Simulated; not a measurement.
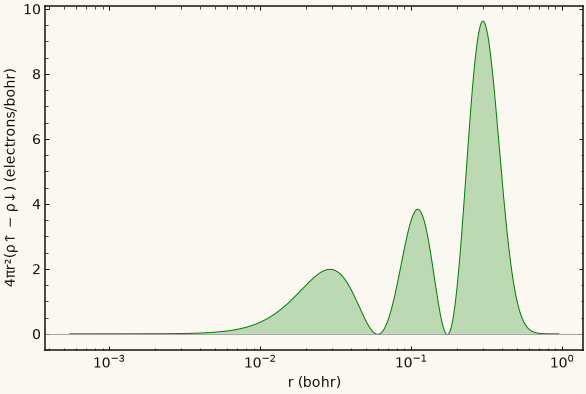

The U⁶⁰⁺ ion in the configuration [Ar] 3d10 4s2 4p2 (high spin). The calculation used the in-house radial solver at this level: scalar-relativistic Kohn-Sham, PBE, spin-polarised, spherical densities, finite nucleus.

```
Z 92
configuration [Ar] 3d10 4s2 4p2
relativity scalar-relativistic
functional pbe,pbe
spin polarised
nucleus finite rms 5.8571 fm
c 137.035999084
```

The plot shows the radial spin density.

**Describe it and give its main numbers.**

The curve integrates to 2 unpaired electrons, held by 4p (+2). Its largest value, 9.62 electrons/bohr, lies near r = 0.30 bohr. Regions of the opposite sign are negligible.

Timing: the run behind this took 0.18 s on one thread (processor not recorded).
